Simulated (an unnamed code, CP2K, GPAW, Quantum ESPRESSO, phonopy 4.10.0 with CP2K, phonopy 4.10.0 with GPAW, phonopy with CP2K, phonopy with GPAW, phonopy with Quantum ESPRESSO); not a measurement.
# KVS3 (Pm-3m): frozen phonons in the unit cell, part 2 of 2

Aim: the zone-centre modes of KVS3 (Pm-3m) from the forces on displaced atoms, in more than one program.

Quantum ESPRESSO 7.5; DFT LDA, plane waves, GBRV ultrasoft pseudopotentials (first level; the others are named where they enter).

So far, highest optical zone-centre mode (no LO-TO term) (cm⁻¹): step 5 (from forces to phonons, Quantum ESPRESSO LDA (own cell)) 347.

The structure was built from a prototype and need not be the compound's stable phase.

## (7) Force constants by phonopy, GPAW LDA

Level of this step: DFT LDA, scalar-relativistic, plane waves, GPAW PAW setups (phonopy 4.10.0 with GPAW).

phonons.py

```python
import numpy as np
import phonopy

ph = phonopy.load('phonopy_disp.yaml', produce_fc=False, is_nac=False)
f = np.load('forces.npy')
ph.forces = f - f.mean(axis=1, keepdims=True)
ph.produce_force_constants()
ph.symmetrize_force_constants()
ph.run_qpoints([[0, 0, 0]])
print('THz', np.round(ph.qpoints.frequencies[0], 3))
ph.set_irreps([0, 0, 0], degeneracy_tolerance=0.05)
ph.show_irreps()
```

Launch:

```
$ python phonons.py
```

The log of the run:

```text
THz [-2.113 -2.113 -2.113 -0.    -0.     0.     3.924  3.924  3.924  4.137
  4.137  4.137 10.312 10.312 10.312]

-------------------------------
  Irreducible representations
-------------------------------
q-point: [0. 0. 0.]
Point group: m-3m
Point group at q-point: m-3m

Original rotation matrices:

     1         2         3         4         5         6
 --------  --------  --------  --------  --------  --------
  1  0  0  -1  0  0   0 -1  0   0  1  0  -1  0  0   1  0  0
  0  1  0   0 -1  0   1  0  0  -1  0  0   0 -1  0   0  1  0
  0  0  1   0  0 -1   0  0  1   0  0 -1   0  0  1   0  0 -1

     7         8         9        10        11        12
 --------  --------  --------  --------  --------  --------
  0  1  0   0 -1  0   1  0  0  -1  0  0   0 -1  0   0  1  0
 -1  0  0   1  0  0   0 -1  0   0  1  0  -1  0  0   1  0  0
  0  0  1   0  0 -1   0  0 -1   0  0  1   0  0 -1   0  0  1

    13        14        15        16        17        18
 --------  --------  --------  --------  --------  --------
 -1  0  0   1  0  0   0  1  0   0 -1  0   0  0  1   0  0 -1
  0  1  0   0 -1  0   1  0  0  -1  0  0   1  0  0  -1  0  0
  0  0 -1   0  0  1   0  0 -1   0  0  1   0  1  0   0 -1  0

    19        20        21        22        23        24
 --------  --------  --------  --------  --------  --------
  0  0  1   0  0 -1   0  0  1   0  0 -1   0  0  1   0  0 -1
  0 -1  0   0  1  0  -1  0  0   1  0  0   0  1  0   0 -1  0
  1  0  0  -1  0  0   0 -1  0   0  1  0  -1  0  0   1  0  0

    25        26        27        28        29        30
 --------  --------  --------  --------  --------  --------
  0  0 -1   0  0  1   0  0 -1   0  0  1   0  0 -1   0  0  1
  1  0  0  -1  0  0   0 -1  0   0  1  0  -1  0  0   1  0  0
  0 -1  0   0  1  0  -1  0  0   1  0  0   0  1  0   0 -1  0

    31        32        33        34        35        36
 --------  --------  --------  --------  --------  --------
  0  0 -1   0  0  1   0  1  0   0 -1  0   1  0  0  -1  0  0
[...]
37        38        39        40        41        42
 --------  --------  --------  --------  --------  --------
[...]
43        44        45        46        47        48
 --------  --------  --------  --------  --------  --------
[...]
Transformation matrix:

 1.000  0.000  0.000
 0.000  1.000  0.000
 0.000  0.000  1.000

Rotation matrices after transformation matrix:

     E         i        C4        S4       C4^2       sgh
 --------  --------  --------  --------  --------  --------
[...]
C4        S4       C4^2       sgh       C2        sgd
 --------  --------  --------  --------  --------  --------
[...]
C4^2       sgh       C2        sgd       C3        S6
 --------  --------  --------  --------  --------  --------
[...]
C2        sgd       C3        S6        C4        S4
 --------  --------  --------  --------  --------  --------
[...]
C3        S6        C2        sgd       C3        S6
 --------  --------  --------  --------  --------  --------
[...]
C4        S4        C3        S6        C4        S4
 --------  --------  --------  --------  --------  --------
[...]
0  1  0   0 -1  0   0  0  1   0  0 -1   0  0  1   0  0 -1
  1  0  0  -1  0  0   1  0  0  -1  0  0   0 -1  0   0  1  0

    C3        S6        C2        sgd       C3        S6
 --------  --------  --------  --------  --------  --------
  0 -1  0   0  1  0  -1  0  0   1  0  0   0 -1  0   0  1  0
  0  0  1   0  0 -1   0  0  1   0  0 -1   0  0 -1   0  0  1
 -1  0  0   1  0  0   0  1  0   0 -1  0   1  0  0  -1  0  0

    C2        sgd       C3        S6        C4        S4
 --------  --------  --------  --------  --------  --------
 -1  0  0   1  0  0   0  1  0   0 -1  0   1  0  0  -1  0  0
  0  0 -1   0  0  1   0  0 -1   0  0  1   0  0 -1   0  0  1
  0 -1  0   0  1  0  -1  0  0   1  0  0   0  1  0   0 -1  0

Character table:

  1 (  -2.113): T1u
    ( 3,   0.0) ( 3, 180.0) ( 1,   0.0) ( 1, 180.0) ( 1, 180.0) ( 1,   0.0)
    ( 1,   0.0) ( 1, 180.0) ( 1, 180.0) ( 1,   0.0) ( 1, 180.0) ( 1,   0.0)
    ( 1, 180.0) ( 1,   0.0) ( 1, 180.0) ( 1,   0.0) ( 0,   0.0) ( 0,   0.0)
    ( 1, 180.0) ( 1,   0.0) ( 0,   0.0) ( 0,   0.0) ( 1,   0.0) ( 1, 180.0)
    ( 0,   0.0) ( 0,   0.0) ( 1, 180.0) ( 1,   0.0) ( 0,   0.0) ( 0,   0.0)
    ( 1,   0.0) ( 1, 180.0) ( 0,   0.0) ( 0,   0.0) ( 1,   0.0) ( 1, 180.0)
    ( 0,   0.0) ( 0,   0.0) ( 1, 180.0) ( 1,   0.0) ( 0,   0.0) ( 0,   0.0)
    ( 1, 180.0) ( 1,   0.0) ( 0,   0.0) ( 0,   0.0) ( 1,   0.0) ( 1, 180.0)

  4 (  -0.000): T1u
    ( 3,   0.0) ( 3, 180.0) ( 1,   0.0) ( 1, 180.0) ( 1, 180.0) ( 1,   0.0)
    ( 1,   0.0) ( 1, 180.0) ( 1, 180.0) ( 1,   0.0) ( 1, 180.0) ( 1,   0.0)
    ( 1, 180.0) ( 1,   0.0) ( 1, 180.0) ( 1,   0.0) ( 0,   0.0) ( 0,   0.0)
    ( 1, 180.0) ( 1,   0.0) ( 0,   0.0) ( 0,   0.0) ( 1,   0.0) ( 1, 180.0)
    ( 0,   0.0) ( 0,   0.0) ( 1, 180.0) ( 1,   0.0) ( 0,   0.0) ( 0,   0.0)
    ( 1,   0.0) ( 1, 180.0) ( 0,   0.0) ( 0,   0.0) ( 1,   0.0) ( 1, 180.0)
    ( 0,   0.0) ( 0,   0.0) ( 1, 180.0) ( 1,   0.0) ( 0,   0.0) ( 0,   0.0)
    ( 1, 180.0) ( 1,   0.0) ( 0,   0.0) ( 0,   0.0) ( 1,   0.0) ( 1, 180.0)

  7 (   3.924): T2u
[...]
10 (   4.137): T1u
[...]
13 (  10.312): T1u
    ( 3,   0.0) ( 3, 180.0) ( 1,   0.0) ( 1, 180.0) ( 1, 180.0) ( 1,   0.0)
    ( 1,   0.0) ( 1, 180.0) ( 1, 180.0) ( 1,   0.0) ( 1, 180.0) ( 1,   0.0)
    ( 1, 180.0) ( 1,   0.0) ( 1, 180.0) ( 1,   0.0) ( 0,   0.0) ( 0,   0.0)
    ( 1, 180.0) ( 1,   0.0) ( 0,   0.0) ( 0,   0.0) ( 1,   0.0) ( 1, 180.0)
    ( 0,   0.0) ( 0,   0.0) ( 1, 180.0) ( 1,   0.0) ( 0,   0.0) ( 0,   0.0)
    ( 1,   0.0) ( 1, 180.0) ( 0,   0.0) ( 0,   0.0) ( 1,   0.0) ( 1, 180.0)
    ( 0,   0.0) ( 0,   0.0) ( 1, 180.0) ( 1,   0.0) ( 0,   0.0) ( 0,   0.0)
    ( 1, 180.0) ( 1,   0.0) ( 0,   0.0) ( 0,   0.0) ( 1,   0.0) ( 1, 180.0)
```

Numbers from this step:

* highest optical zone-centre mode (no LO-TO term): 344.0 cm⁻¹
* lowest optical zone-centre mode: -70.49 cm⁻¹

No LO-TO term; unit eigenvectors of the mass-weighted matrix. Modes at Γ, with each element's share of the kinetic energy (negative means imaginary):

| mode | frequency (cm⁻¹) | symmetry | K % | V % | S % |
| --- | --- | --- | --- | --- | --- |
| 1 | -70.5 | T1u | 6 | 66 | 28 |
| 2 | -70.5 | T1u | 6 | 66 | 28 |
| 3 | -70.5 | T1u | 6 | 66 | 28 |
| 4 | 0.0 | T1u | 21 | 27 | 52 |
| 5 | 0.0 | T1u | 21 | 27 | 52 |
| 6 | 0.0 | T1u | 21 | 27 | 52 |
| 7 | 130.9 | T2u | 0 | 0 | 100 |
| 8 | 130.9 | T2u | 0 | 0 | 100 |
| 9 | 130.9 | T2u | 0 | 0 | 100 |
| 10 | 138.0 | T1u | 73 | 0 | 27 |
| 11 | 138.0 | T1u | 73 | 0 | 27 |
| 12 | 138.0 | T1u | 73 | 0 | 27 |
| 13 | 344.0 | T1u | 0 | 6 | 94 |
| 14 | 344.0 | T1u | 0 | 6 | 94 |
| 15 | 344.0 | T1u | 0 | 6 | 94 |

The highest optical mode goes from 346.7 cm⁻¹ in the first level to 344.0 cm⁻¹ in the same cell.

## (8) Side by side: Quantum ESPRESSO LDA GBRV ultrasoft 40 (own cell) and GPAW LDA 600

Both runs label their modes, so like is set beside like.

Numbers from this step:

```
root-mean-square difference : 4.86 cm⁻¹
largest difference          : 9.31 cm⁻¹
```

Optical modes, paired by symmetry label. Frequencies side by side, by row:

| q (reciprocal lattice) | mode | Quantum ESPRESSO LDA GBRV ultrasoft 40 (own cell) (cm⁻¹) | GPAW LDA 600 (cm⁻¹) |
| --- | --- | --- | --- |
| 0 0 0 | 1 | -61.18 | -70.49 |
| 0 0 0 | 2 | -61.18 | -70.49 |
| 0 0 0 | 3 | -61.18 | -70.49 |
| 0 0 0 | 7 | 131.1 | 130.9 |
| 0 0 0 | 8 | 131.1 | 130.9 |
| 0 0 0 | 9 | 131.1 | 130.9 |
| 0 0 0 | 10 | 138.6 | 138 |
| 0 0 0 | 11 | 138.6 | 138 |
| 0 0 0 | 12 | 138.6 | 138 |
| 0 0 0 | 13 | 346.7 | 344 |
| 0 0 0 | 14 | 346.7 | 344 |
| 0 0 0 | 15 | 346.7 | 344 |

The largest difference on the solved modes is 9.3 cm⁻¹, 2.7 % of the first level's highest frequency, on a mode that goes from 61i to 70i cm⁻¹.

## (9) Forces on displaced atoms, GPAW LDA dzp

Atomic orbitals (dzp) on a grid make a smaller and less complete basis than plane waves.

This step: DFT LDA, scalar-relativistic, numerical atomic orbitals (dzp), GPAW PAW setups (GPAW 26.7.0).

forces.py

```python
import os
import numpy as np
from ase.io import read, write
from gpaw import GPAW, FermiDirac
from glob import glob
from ase.parallel import parprint, world

def calculator(label):
    return GPAW(mode='lcao', basis='dzp', h=0.14, xc='LDA', kpts={'size': (8, 8, 8), 'gamma': True},
                occupations=FermiDirac(0.1), convergence={'density': 1e-7}, maxiter=200, txt=label + '.txt')

forces = []
for name in sorted(glob('POSCAR-*')):
    atoms = read(name, format='vasp')
    atoms.calc = calculator(name.replace('POSCAR', 'disp'))
    forces.append(atoms.get_forces())
    parprint(name, 'energy', round(atoms.get_potential_energy(), 6), 'eV  largest force', round(float(abs(forces[-1]).max()), 5), 'eV/A', flush=True)
if world.rank == 0:
    np.save('forces.npy', np.array(forces))
```

POSCAR

```
K  V  S 
 1.0000000000000000
     4.5618446000000006    0.0000000000000000    0.0000000000000000
     0.0000000000000000    4.5618446000000006    0.0000000000000000
     0.0000000000000000    0.0000000000000000    4.5618446000000006
 K   V   S  
   1   1   3
Direct
  0.0000000000000000  0.0000000000000000  0.0000000000000000
  0.5000000000000000  0.5000000000000000  0.5000000000000000
  0.5000000000000000  0.5000000000000000  0.0000000000000000
  0.5000000000000000  0.0000000000000000  0.5000000000000000
  0.0000000000000000  0.5000000000000000  0.5000000000000000
```

displace.py

```python
import phonopy
from phonopy.interface.calculator import read_crystal_structure, write_supercells_with_displacements

cell, info = read_crystal_structure('POSCAR', interface_mode='vasp')
ph = phonopy.Phonopy(cell, supercell_matrix=[1, 1, 1], primitive_matrix='P')
ph.generate_displacements(distance=0.02)
write_supercells_with_displacements('vasp', ph.supercell, ph.supercells_with_displacements)
ph.save('phonopy_disp.yaml')
print(len(ph.supercells_with_displacements), 'displaced supercells of', len(ph.supercell), 'atoms')
```

Launch:

```
$ python displace.py
$ mpirun -n 4 gpaw python forces.py
```

The log of the run:

```text
POSCAR-001 energy -27.619923 eV  largest force 0.05723 eV/A
```

The run was cut off at its time limit.

The time allotted to this level ran out, so this level gives no phonons.

## (10) Forces on displaced atoms, CP2K GFN1-xTB

Extended tight binding keeps a minimal basis and fitted matrix elements, to save cost against DFT; its parameters were fitted to molecules.

This step: GFN1-xTB tight binding, periodic (CP2K 2026.2).

forces.py

```python
import os
import numpy as np
from ase.io import read, write
from ase.calculators.cp2k import CP2K
from glob import glob

INP = '''&FORCE_EVAL
 &DFT
  &QS
   METHOD xTB
   EPS_DEFAULT 1E-12
   &XTB
    GFN_TYPE 1
    DO_EWALD T
    CHECK_ATOMIC_CHARGES F
   &END
  &END
  &POISSON
   &EWALD
    EWALD_TYPE SPME
    ALPHA 1.0
    GMAX 75
   &END
  &END
  &KPOINTS
   SCHEME MONKHORST-PACK 8 8 8
   GAMMA_CENTERED T
  &END
  &SCF
   EPS_SCF 1E-6
   SCF_GUESS ATOMIC
   ADDED_MOS 10
   &DIAGONALIZATION
   &END
   &MIXING
    METHOD BROYDEN_MIXING
    ALPHA 0.2
    NBUFFER 10
   &END
   &SMEAR
    METHOD FERMI_DIRAC
    ELECTRONIC_TEMPERATURE 1160
   &END
  &END
 &END
&END'''

def calculator(label):
    return CP2K(command='mpirun -n 4 cp2k.psmp -s', label=label, xc=None, basis_set=None, basis_set_file=None, potential_file=None,
                pseudo_potential=None, cutoff=None, max_scf=200, poisson_solver=None, stress_tensor=False, print_level='MEDIUM', inp=INP)

forces = []
for name in sorted(glob('POSCAR-*')):
    atoms = read(name, format='vasp')
    atoms.calc = calculator(name.replace('POSCAR', 'disp'))
    forces.append(atoms.get_forces())
    print(name, 'energy', round(atoms.get_potential_energy(), 6), 'eV  largest force', round(float(abs(forces[-1]).max()), 5), 'eV/A', flush=True)
    atoms.calc.close()
np.save('forces.npy', np.array(forces))
```

POSCAR is that of step 9.

Changes to displace.py since step 9:

```diff
@@ -5,3 +5,3 @@
 ph = phonopy.Phonopy(cell, supercell_matrix=[1, 1, 1], primitive_matrix='P')
-ph.generate_displacements(distance=0.02)
+ph.generate_displacements(distance=0.03)
 write_supercells_with_displacements('vasp', ph.supercell, ph.supercells_with_displacements)
```

Launch:

```
$ python displace.py
$ python forces.py
```

The log of the run:

```text
POSCAR-001 energy -352.346159 eV  largest force 0.06216 eV/A
POSCAR-002 energy -352.348617 eV  largest force 0.1509 eV/A
POSCAR-003 energy -352.344493 eV  largest force 0.16245 eV/A
```

Numbers from this step:

```
net force left over, by displaced cell : 0, 0, 0 eV/Å
```

The largest force components lie between 0.062 and 0.16 eV/Å.

## (11) From forces to phonons, CP2K GFN1-xTB

phonons.py is that of step 7.

Launch:

```
$ python phonons.py
```

The log of the run:

```text
THz [-6.516 -6.516 -6.516 -0.    -0.     0.     2.746  2.746  2.746  3.274
  3.274  3.274  8.659  8.659  8.659]

-------------------------------
  Irreducible representations
-------------------------------
q-point: [0. 0. 0.]
Point group: m-3m
Point group at q-point: m-3m

Original rotation matrices:

     1         2         3         4         5         6
 --------  --------  --------  --------  --------  --------
  1  0  0  -1  0  0   0 -1  0   0  1  0  -1  0  0   1  0  0
  0  1  0   0 -1  0   1  0  0  -1  0  0   0 -1  0   0  1  0
  0  0  1   0  0 -1   0  0  1   0  0 -1   0  0  1   0  0 -1

     7         8         9        10        11        12
 --------  --------  --------  --------  --------  --------
[...]
13        14        15        16        17        18
 --------  --------  --------  --------  --------  --------
[...]
37        38        39        40        41        42
[...]
43        44        45        46        47        48
[...]
Transformation matrix:

 1.000  0.000  0.000
 0.000  1.000  0.000
[...]
C2        sgd       C3        S6        C4        S4
[...]
C3        S6        C2        sgd       C3        S6
[...]
C4        S4        C3        S6        C4        S4
[...]
C3        S6        C2        sgd       C3        S6
 --------  --------  --------  --------  --------  --------
[...]
C2        sgd       C3        S6        C4        S4
 --------  --------  --------  --------  --------  --------
[...]
0  0 -1   0  0  1   0  0 -1   0  0  1   0  0 -1   0  0  1
  0 -1  0   0  1  0  -1  0  0   1  0  0   0  1  0   0 -1  0

Character table:

  1 (  -6.516): T1u
    ( 3,   0.0) ( 3, 180.0) ( 1,   0.0) ( 1, 180.0) ( 1, 180.0) ( 1,   0.0)
    ( 1,   0.0) ( 1, 180.0) ( 1, 180.0) ( 1,   0.0) ( 1, 180.0) ( 1,   0.0)
    ( 1, 180.0) ( 1,   0.0) ( 1, 180.0) ( 1,   0.0) ( 0,   0.0) ( 0,   0.0)
[...]
4 (   0.000): T1u
[...]
7 (   2.746): T2u
[...]
10 (   3.274): T1u
[...]
13 (   8.659): T1u
[...]
( 0,   0.0) ( 0,   0.0) ( 1, 180.0) ( 1,   0.0) ( 0,   0.0) ( 0,   0.0)
    ( 1, 180.0) ( 1,   0.0) ( 0,   0.0) ( 0,   0.0) ( 1,   0.0) ( 1, 180.0)
```

Numbers from this step:

| Property | Result |
| --- | --- |
| highest optical zone-centre mode (no LO-TO term) | 288.8 cm⁻¹ |
| lowest optical zone-centre mode | -217.3 cm⁻¹ |

No LO-TO term; unit eigenvectors of the mass-weighted matrix. The modes at Γ (shares of kinetic energy by element, %) (negative means imaginary):

| mode | frequency (cm⁻¹) | symmetry | K % | V % | S % |
| --- | --- | --- | --- | --- | --- |
| 1 | -217.3 | T1u | 10 | 67 | 23 |
| 2 | -217.3 | T1u | 10 | 67 | 23 |
| 3 | -217.3 | T1u | 10 | 67 | 23 |
| 4 | 0.0 | T1u | 21 | 27 | 52 |
| 5 | 0.0 | T1u | 21 | 27 | 52 |
| 6 | 0.0 | T1u | 21 | 27 | 52 |
| 7 | 91.6 | T2u | 0 | 0 | 100 |
| 8 | 91.6 | T2u | 0 | 0 | 100 |
| 9 | 91.6 | T2u | 0 | 0 | 100 |
| 10 | 109.2 | T1u | 69 | 0 | 31 |
| 11 | 109.2 | T1u | 69 | 0 | 31 |
| 12 | 109.2 | T1u | 69 | 0 | 31 |
| 13 | 288.8 | T1u | 0 | 6 | 94 |
| 14 | 288.8 | T1u | 0 | 6 | 94 |
| 15 | 288.8 | T1u | 0 | 6 | 94 |

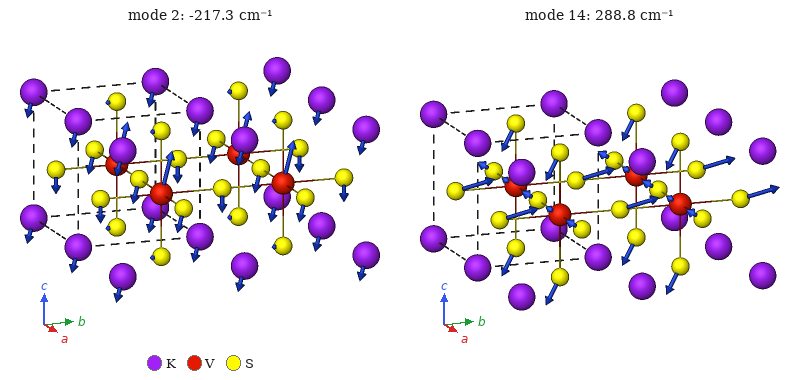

Displacement patterns of modes 2 and 14 at Γ; arrows are exaggerated. 2×2×1 cells are drawn. Some periodic images of atoms are drawn too.

The highest optical mode goes from 347 cm⁻¹ in the first level to 289 cm⁻¹ in the same cell, which was relaxed with LDA and not with GFN1-xTB.

## (12) The two compared: Quantum ESPRESSO LDA GBRV ultrasoft 40 (own cell) and CP2K GFN1-xTB

Numbers from this step:

```yaml
root_mean_square_difference: 86.83 cm⁻¹
largest_difference: 156.2 cm⁻¹
```

Optical modes, paired by symmetry label. Frequencies side by side, by row:

| q (reciprocal lattice) | mode | Quantum ESPRESSO LDA GBRV ultrasoft 40 (own cell) (cm⁻¹) | CP2K GFN1-xTB (cm⁻¹) |
| --- | --- | --- | --- |
| 0 0 0 | 1 | -61.18 | -217.3 |
| 0 0 0 | 2 | -61.18 | -217.3 |
| 0 0 0 | 3 | -61.18 | -217.3 |
| 0 0 0 | 7 | 131.1 | 91.61 |
| 0 0 0 | 8 | 131.1 | 91.61 |
| 0 0 0 | 9 | 131.1 | 91.61 |
| 0 0 0 | 10 | 138.6 | 109.2 |
| 0 0 0 | 11 | 138.6 | 109.2 |
| 0 0 0 | 12 | 138.6 | 109.2 |
| 0 0 0 | 13 | 346.7 | 288.8 |
| 0 0 0 | 14 | 346.7 | 288.8 |
| 0 0 0 | 15 | 346.7 | 288.8 |

The largest difference on the solved modes is 156.2 cm⁻¹, 45 % of the first level's highest frequency, on a mode that goes from 61i to 217i cm⁻¹.

## (13) All levels side by side

Results are set side by side.

Optical modes at the zone centre, no LO-TO term. Levels:

| level | volume (Å³/atom) | highest (cm⁻¹) | median (cm⁻¹) | lowest optical (cm⁻¹) | imaginary modes |
| --- | --- | --- | --- | --- | --- |
| Quantum ESPRESSO LDA GBRV ultrasoft 40 (own cell) | 18.99 | 346.7 | 134.8 | -61.2 | 3 |
| GPAW LDA 600 | 18.99 | 344 | 134.4 | -70.5 | 3 |
| CP2K GFN1-xTB | 18.99 | 288.8 | 100.4 | -217.3 | 3 |

The highest mode spans 288.8 to 346.7 cm⁻¹ over the rows.

## (14) Summary of results

```json
{
  "space group after relaxation": "Pm-3m",
  "highest and lowest optical mode, Quantum ESPRESSO LDA GBRV ultrasoft 40 (own cell)": "347 and -61 cm⁻¹",
  "highest and lowest optical mode, GPAW LDA 600": "344 and -70 cm⁻¹",
  "highest and lowest optical mode, CP2K GFN1-xTB": "289 and -217 cm⁻¹",
  "highest optical zone-centre mode (no LO-TO term) (first level)": "346.7 cm⁻¹"
}
```

With Quantum ESPRESSO LDA the optical modes of KVS3 at the zone centre run from 61i to 347 cm⁻¹, so the structure is a saddle point at this level. In the first level's cell, GPAW LDA 600 misses Quantum ESPRESSO LDA GBRV ultrasoft 40 by 1.4 %, and CP2K GFN1-xTB, the farthest, misses it by 25 % of its highest frequency (root mean square). GPAW LDA 600 and CP2K GFN1-xTB stand 24 % apart by the same measure. Imaginary modes count as negative numbers here; near zero a small change of the force constants moves a frequency far, so these shares overstate differences in soft modes and another measure could rank the levels otherwise. No phonons were obtained from GPAW LDA dzp. Every level has imaginary modes at the zone centre, so this structure is a saddle point. Fitted and semiempirical models are trusted only near the systems that they were fitted to. These are harmonic frequencies at zero temperature: anharmonic shifts and linewidths and thermal expansion are left out. In a metal the frequencies hang on the k mesh and the smearing, most of all near Kohn anomalies. The runs are without spin polarisation, although the cell has an odd electron count or an open d or f shell, so a magnetic state was not tested. The unnamed code's run uses PAW files made for PBE under another functional. The structure is a hypothetical one, built on a prototype. The electrons are smeared by 0.0999611 and 0.1 eV in the forces, which acts like an electron temperature; in a metal or semimetal, modes can move by several per cent with it and with the k mesh.

[Host names and launcher messages were left out of these logs when they were recorded.]

[Logs are printed without paths, hosts, clocks, repeated set-up lines and the standing remarks that a program may print on its own settings, such as how far it seeks lower states.]

[Hosts, paths, dates, database ids (printed as entryN), source tags and the programs' standing remarks are cut or masked in the printed files.]
